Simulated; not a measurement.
AlH$_{2}$O (charge +1): geometry relaxation

System: AlH$_{2}$O, charge +1.
Method: B3LYP/def2-SVP, RKS.

The geometry comes from this level: PBE0-D4/def2-TZVP. Figures and captions count atoms from 1; the log counts them from 0 in places.

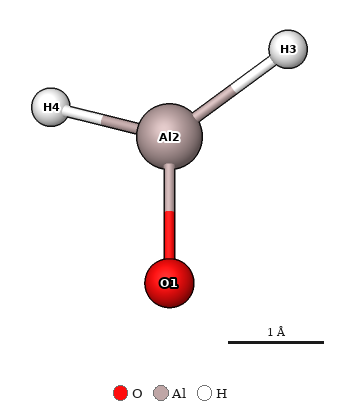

**Figure 1.** The structure as given in the input (ball-and-stick view, seen at a tilt; atoms are numbered from 1 in the order of the input). Sticks mark near contacts.

Summary:

```tsv
quantity	value
outcome	converged
total energy	−318.478742 hartree
basis functions	42
largest force	0.004 eV/Å
SCF solution under orbital rotations	stable
hardware	1 thread of Arm Neoverse V2, 128 GiB of memory available, shared host
wall time	13 s
peak memory	0.098 GiB
```

Input file:
```yaml
crystal:
  periodic: [false, false, false]
  atoms:
    - {symbol: O, position_ang: [0.062600, -0.856300, 1.401400]}
    - {symbol: Al, position_ang: [0.011300, 0.029900, -0.080400]}
    - {symbol: H, position_ang: [-1.149600, -0.360800, -1.076000]}
    - {symbol: H, position_ang: [1.131100, 1.126800, -0.265300]}
basis:
  gaussian:
    orbitals: def2-SVP
total_charge: 1
hamiltonian:
  xc: {name: B3LYP}
relax: {}
```

Run as:
```bash
dft run in.yaml --threads 1 --pin off --max-ram 3480MiB --events-out events.jsonl --progress --plain --runs-dir runs
```

What the program printed:
```
The last accepted step is kept in runs//last_step.txt (removed where the run ends without a failure and the disk answers)
Functional definition: B3LYP
  name "B3LYP"
  parameter a0 = 0.2
  parameter ax = 0.72
  parameter ac = 0.81
  exchange = (1 - a0 - ax)*slater_x + ax*b88_x + a0*exact_x
  correlation = (1 - ac)*vwn_rpa_c + ac*lyp_c
413 factors; integrals over basis functions are off by at most 3.2e-4 eV
mean field evaluation 1: about -8622.6520 eV, gradient 1.2e2 eV
mean field evaluation 2: about -8350.3273 eV, gradient 2.1e2 eV
mean field evaluation 4: about -8644.9698 eV, gradient 6.5e1 eV
mean field evaluation 8: about -8658.9465 eV, gradient 1.4e1 eV
mean field evaluation 16: about -8659.5625 eV, gradient 2.3e-3 eV
mean field -8659.56249448 eV, -318.2330520097 hartree, gradient 6.0e-5 eV, S^2 0.000000; 2 other end points of the search recorded, 0 dependent functions left out
the calculation of the forces begins
reference -8659.56269499 eV, -318.2330593785 hartree; 11, 11 occupied and 31, 31 virtual orbitals, 413 factors
relax step   1: F+E_penalty+E_count = -8659.56249448 eV  Δ(F+E_penalty+E_count) = +0.000e0 eV  max|allowed force component| = 5.546e-1 eV/Å  Δτ_max = 0.0000 Å  (59 SCF iters, accepted)
these checks for a lower state are left out or cut short: starts, cluster_reference, orbital_swaps, neighbouring_geometries, increment
413 factors; integrals over basis functions are off by at most 3.2e-4 eV
mean field evaluation 32: about -8659.6236 eV, gradient 1.9e-5 eV
mean field -8659.62363565 eV, -318.2352989064 hartree, gradient 1.9e-5 eV, S^2 0.000000; 0 other end points of the search recorded, 0 dependent functions left out
[... from here on the field's lines of each further geometry are left out, up to the last ...]
relax step   2: F+E_penalty+E_count = -8659.62363565 eV  Δ(F+E_penalty+E_count) = -6.114e-2 eV  max|allowed force component| = 1.392e-1 eV/Å  Δτ_max = 0.0778 Å  (26 SCF iters, accepted)
relax step   3: F+E_penalty+E_count = -8659.66491972 eV  Δ(F+E_penalty+E_count) = -4.128e-2 eV  max|allowed force component| = 3.223e-1 eV/Å  Δτ_max = 0.1690 Å  (27 SCF iters, accepted)
relax step   4: F+E_penalty+E_count = -8659.69512190 eV  Δ(F+E_penalty+E_count) = -3.020e-2 eV  max|allowed force component| = 2.060e-1 eV/Å  Δτ_max = 0.0689 Å  (27 SCF iters, accepted)
relax step   5: F+E_penalty+E_count = -8659.71313996 eV  Δ(F+E_penalty+E_count) = -1.802e-2 eV  max|allowed force component| = 6.283e-2 eV/Å  Δτ_max = 0.0708 Å  (28 SCF iters, accepted)
relax step   6: F+E_penalty+E_count = -8659.72301580 eV  Δ(F+E_penalty+E_count) = -9.876e-3 eV  max|allowed force component| = 2.067e-1 eV/Å  Δτ_max = 0.0617 Å  (31 SCF iters, accepted)
relax step   7: F+E_penalty+E_count = -8659.95168422 eV  Δ(F+E_penalty+E_count) = -2.287e-1 eV  max|allowed force component| = 1.294e0 eV/Å  Δτ_max = 0.1592 Å  (31 SCF iters, accepted)
relax step   8: F+E_penalty+E_count = -8660.82988696 eV  Δ(F+E_penalty+E_count) = -8.782e-1 eV  max|allowed force component| = 2.774e0 eV/Å  Δτ_max = 0.1950 Å  (31 SCF iters, accepted)
relax step   9: F+E_penalty+E_count = -8662.15139812 eV  Δ(F+E_penalty+E_count) = -1.322e0 eV  max|allowed force component| = 4.073e0 eV/Å  Δτ_max = 0.2000 Å  (27 SCF iters, accepted)
relax step  10: F+E_penalty+E_count = -8663.99285625 eV  Δ(F+E_penalty+E_count) = -1.841e0 eV  max|allowed force component| = 5.383e0 eV/Å  Δτ_max = 0.1949 Å  (25 SCF iters, accepted)
relax step  11: F+E_penalty+E_count = -8665.25494008 eV  Δ(F+E_penalty+E_count) = -1.262e0 eV  max|allowed force component| = 3.215e0 eV/Å  Δτ_max = 0.1964 Å  (25 SCF iters, accepted)
relax step  12: F+E_penalty+E_count = -8665.94824400 eV  Δ(F+E_penalty+E_count) = -6.933e-1 eV  max|allowed force component| = 9.493e-1 eV/Å  Δτ_max = 0.1973 Å  (26 SCF iters, accepted)
relax step  13: F+E_penalty+E_count = -8666.05639043 eV  Δ(F+E_penalty+E_count) = -1.081e-1 eV  max|allowed force component| = 7.386e-1 eV/Å  Δτ_max = 0.0871 Å  (25 SCF iters, accepted)
relax step  14: F+E_penalty+E_count = -8666.11402540 eV  Δ(F+E_penalty+E_count) = -5.763e-2 eV  max|allowed force component| = 1.577e0 eV/Å  Δτ_max = 0.1686 Å  (25 SCF iters, accepted)
relax step  15: F+E_penalty+E_count = -8666.20509101 eV  Δ(F+E_penalty+E_count) = -9.107e-2 eV  max|allowed force component| = 1.902e0 eV/Å  Δτ_max = 0.1991 Å  (26 SCF iters, accepted)
relax step  16: F+E_penalty+E_count = -8666.24466140 eV  Δ(F+E_penalty+E_count) = -3.957e-2 eV  max|allowed force component| = 5.906e-1 eV/Å  Δτ_max = 0.0679 Å  (22 SCF iters, accepted)
the calculation of the forces begins
reference -8666.24805925 eV, -318.4787419836 hartree; 11, 11 occupied and 31, 31 virtual orbitals, 417 factors
relax step  17: F+E_penalty+E_count = -8666.24786597 eV  Δ(F+E_penalty+E_count) = -3.205e-3 eV  max|allowed force component| = 3.033e-3 eV/Å  Δτ_max = 0.0103 Å  (21 SCF iters, accepted)
417 factors; integrals over basis functions are off by at most 5.0e-4 eV
mean field evaluation 128: about -8666.2511 eV, gradient 1.0e-1 eV
```

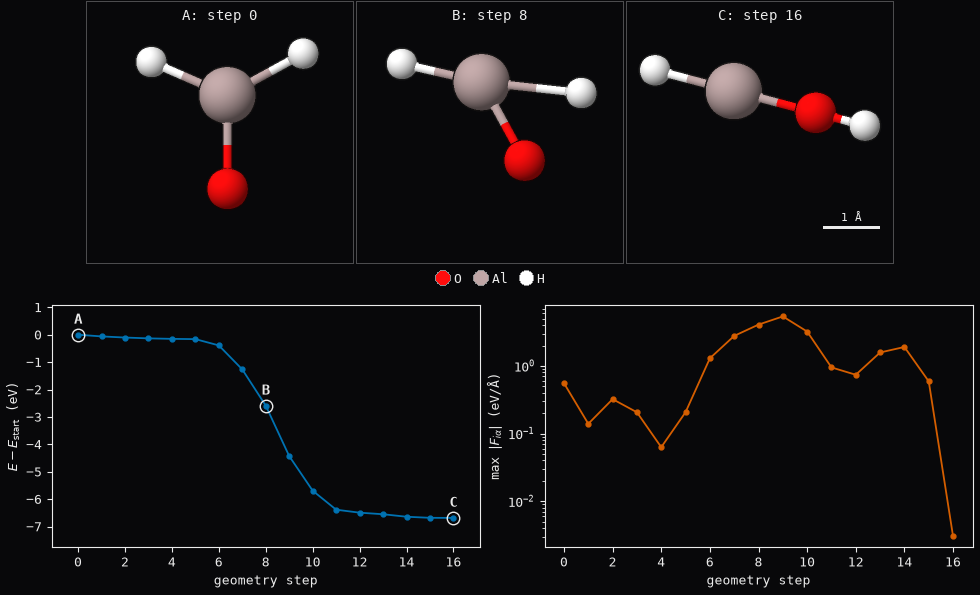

**Figure 2.** Frames of the relaxation (ball-and-stick view, seen at a tilt) above the curves, on which the letters mark them (the first geometry is step 0 here and step 1 in the log).

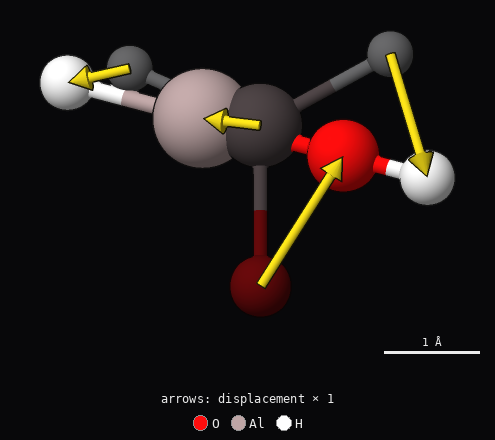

**Figure 3.** Start (faint) and end (solid) with the displacements as yellow arrows, at true length (ball-and-stick view, seen at a tilt). The two geometries are laid on each other by the best rigid fit. O1 moves most after the best rigid fit: 1.63 Å. Largest moves by element: O 1.63 Å, H 1.41 Å, Al 0.64 Å. Distances before and after: O1–H3 2.802 → 0.961 Å, Al2–H3 1.578 → 2.568 Å, O1–Al2 1.727 → 1.607 Å, Al2–H4 1.578 → 1.543 Å. New bonds form: O1–H3 (2.80 → 0.96 Å). Bonds break: Al2–H3 (1.58 → 2.57 Å). Among the angles that change: O1–Al2–H4 115.8° → 180.0°. After 16 geometry steps the energy has fallen by 6.685 eV. The largest force component goes from 0.55 to 0.003 eV/Å. (Atoms are counted from 1 in the order of the input.)

```
mean field -8666.24786597 eV, -318.4787348806 hartree, gradient 2.6e-5 eV, S^2 0.000000; 1 other end points of the search recorded, 0 dependent functions left out
the calculation of the forces begins
reference -8666.24805925 eV, -318.4787419836 hartree; 11, 11 occupied and 31, 31 virtual orbitals, 417 factors
Total energy: -8666.24805925 eV, -318.4787419836 hartree
Atom 0 at    -0.703458    -0.636749    -0.016136 Å, force    -0.001789    -0.000520    -0.001802 eV/Å
Atom 1 at     0.511287     0.415494     0.003450 Å, force    -0.003033    -0.002808     0.000290 eV/Å
Atom 2 at    -1.430214    -1.264924    -0.030187 Å, force     0.002220     0.001200     0.001269 eV/Å
Atom 3 at     1.677784     1.425779     0.022573 Å, force     0.002603     0.002127     0.000243 eV/Å
Dipole moment:     0.249378     0.216523     0.003147 e Å
```

Trajectory as extended XYZ (Å, eV, eV/Å), 17 frames, from step=1 to step=17:
```
4
Properties=species:S:1:pos:R:3:forces:R:3 step=1 energy=-8659.56249
O     0.0626   -0.8563    1.4014   -0.0037   0.0634  -0.1062
Al    0.0113    0.0299   -0.0804    0.0103  -0.1873   0.3125
H    -1.1496   -0.3608   -1.0760   -0.5546  -0.2978  -0.2990
H     1.1311    1.1268   -0.2653    0.5481   0.4217   0.0926
4
Properties=species:S:1:pos:R:3:forces:R:3 step=2 energy=-8659.62364
O     0.0617   -0.8412    1.3760   -0.0044   0.0740  -0.1238
Al    0.0105    0.0440   -0.1039   -0.0013   0.0215  -0.0360
H    -1.2069   -0.4134   -1.0722   -0.1335  -0.1368   0.0315
H     1.1901    1.1501   -0.2202    0.1392   0.0413   0.1283
4
Properties=species:S:1:pos:R:3:forces:R:3 step=3 energy=-8659.66492
O     0.0582   -0.7824    1.2776   -0.0056   0.0884  -0.1483
Al    0.0072    0.1000   -0.1974   -0.0048   0.0981  -0.1631
H    -1.3052   -0.5371   -1.0123    0.3223   0.1135   0.2686
H     1.2951    1.1591   -0.0882   -0.3119  -0.3000   0.0428
4
Properties=species:S:1:pos:R:3:forces:R:3 step=4 energy=-8659.69512
O     0.0559   -0.7472    1.2185   -0.0062   0.0761  -0.1296
Al    0.0054    0.1337   -0.2537    0.0015   0.0233  -0.0348
H    -1.3111   -0.5768   -0.9573    0.2060   0.0827   0.1555
H     1.3052    1.1300   -0.0278   -0.2014  -0.1820   0.0090
4
Properties=species:S:1:pos:R:3:forces:R:3 step=5 energy=-8659.71314
O     0.0512   -0.7128    1.1569   -0.0193   0.0227  -0.0628
Al    0.0041    0.1677   -0.3075    0.0262   0.0132   0.0121
H    -1.3027   -0.6085   -0.8961    0.0069  -0.0171   0.0383
H     1.3028    1.0932    0.0264   -0.0138  -0.0189   0.0124
4
Properties=species:S:1:pos:R:3:forces:R:3 step=6 energy=-8659.72302
O     0.0301   -0.6990    1.1064   -0.1512  -0.0654  -0.1071
Al    0.0133    0.1924   -0.3457    0.2067   0.1330   0.0911
H    -1.2996   -0.6368   -0.8413   -0.0373  -0.0913   0.0871
H     1.3116    1.0830    0.0603   -0.0182   0.0236  -0.0711
4
Properties=species:S:1:pos:R:3:forces:R:3 step=7 energy=-8659.95168
O    -0.0862   -0.7375    1.0047   -1.0577  -0.2799  -1.0274
Al    0.0486    0.2558   -0.3783    1.2940   0.6526   0.7515
H    -1.2564   -0.6880   -0.7087   -0.0492  -0.5313   0.7776
H     1.3494    1.1093    0.0619   -0.1871   0.1586  -0.5017
4
Properties=species:S:1:pos:R:3:forces:R:3 step=8 energy=-8660.82989
O    -0.2368   -0.8035    0.8999   -2.0469  -0.0475  -2.7745
Al    0.1220    0.3049   -0.3561    1.6451   0.5930   1.3406
H    -1.2124   -0.7273   -0.5840    0.4312  -0.9515   2.1131
H     1.3825    1.1655    0.0199   -0.0294   0.4060  -0.6792
4
Properties=species:S:1:pos:R:3:forces:R:3 step=9 energy=-8662.15140
O    -0.3944   -0.8806    0.8039   -2.6149   0.2669  -4.0733
Al    0.2486    0.3178   -0.2021    1.1736   0.2723   1.1963
H    -1.2471   -0.7853   -0.5401    1.4355  -0.8808   3.4079
H     1.4482    1.2877   -0.0820    0.0057   0.3417  -0.5309
4
Properties=species:S:1:pos:R:3:forces:R:3 step=10 energy=-8663.99286
O    -0.5170   -0.8930    0.6529   -2.7735   0.9477  -5.3833
Al    0.3056    0.3443   -0.1650    0.9166  -0.1455   1.5061
H    -1.2090   -0.8335   -0.4106    1.6283  -1.2871   4.3274
H     1.4759    1.3219   -0.0976    0.2286   0.4849  -0.4502
4
Properties=species:S:1:pos:R:3:forces:R:3 step=11 energy=-8665.25494
O    -0.6284   -0.8892    0.4911    2.5890   1.6830   0.9529
Al    0.3538    0.3663   -0.1327   -0.0078  -1.0088   1.5914
H    -1.1570   -0.8794   -0.2649   -3.2153  -1.4335  -2.2205
H     1.4870    1.3419   -0.1138    0.6340   0.7593  -0.3238
4
Properties=species:S:1:pos:R:3:forces:R:3 step=12 energy=-8665.94824
O    -0.6496   -0.8430    0.3904    0.7789   0.9493  -0.4265
Al    0.4643    0.3589    0.0290   -0.2674  -0.5611   0.5225
H    -1.3119   -0.9986   -0.2915   -0.6839  -0.5778  -0.0348
H     1.5526    1.4223   -0.1482    0.1724   0.1897  -0.0612
4
Properties=species:S:1:pos:R:3:forces:R:3 step=13 energy=-8666.05639
O    -0.6516   -0.7973    0.3162   -0.2787  -0.0980  -0.2365
Al    0.4888    0.3427    0.0885    0.7386   0.6492  -0.0017
H    -1.3601   -1.0409   -0.2924   -0.3616  -0.4082   0.1474
H     1.5783    1.4351   -0.1327   -0.0983  -0.1430   0.0908
4
Properties=species:S:1:pos:R:3:forces:R:3 step=14 energy=-8666.11403
O    -0.6616   -0.7391    0.2110   -1.1639  -0.3374  -1.1155
Al    0.5259    0.3863    0.0688   -0.2895  -0.2458  -0.0037
H    -1.4613   -1.1642   -0.2377    1.5773   0.7470   1.0335
H     1.6524    1.4565   -0.0624   -0.1239  -0.1638   0.0856
4
Properties=species:S:1:pos:R:3:forces:R:3 step=15 energy=-8666.20509
O    -0.6714   -0.6416    0.0377   -1.9020  -1.5315  -0.2199
Al    0.5150    0.3937    0.0434    1.0763   0.9608  -0.0281
H    -1.4380   -1.2319   -0.0949    0.6507   0.4449   0.2042
H     1.6498    1.4193   -0.0065    0.1750   0.1258   0.0439
4
Properties=species:S:1:pos:R:3:forces:R:3 step=16 energy=-8666.24466
O    -0.7059   -0.6435   -0.0087    0.5906   0.5167   0.0011
Al    0.5134    0.4169    0.0043   -0.2963  -0.2587  -0.0014
H    -1.4307   -1.2626   -0.0347   -0.2977  -0.2598  -0.0016
H     1.6786    1.4288    0.0189    0.0034   0.0018   0.0019
4
Properties=species:S:1:pos:R:3:forces:R:3 step=17 energy=-8666.24787
O    -0.7035   -0.6367   -0.0161   -0.0018  -0.0005  -0.0018
Al    0.5113    0.4155    0.0034   -0.0030  -0.0028   0.0003
H    -1.4302   -1.2649   -0.0302    0.0022   0.0012   0.0013
H     1.6778    1.4258    0.0226    0.0026   0.0021   0.0002
```

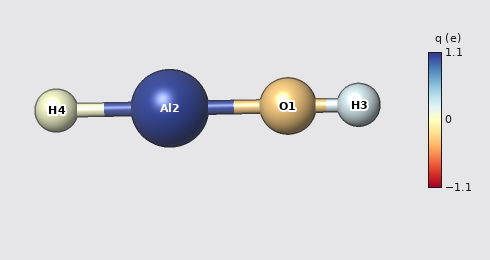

**Figure 4.** Mulliken charges, as the colour of each atom (ball-and-stick view, seen at a tilt; atoms are numbered from 1 in the order of the input). By element: O −0.30, Al +1.03 and H +0.04 to +0.23 e.
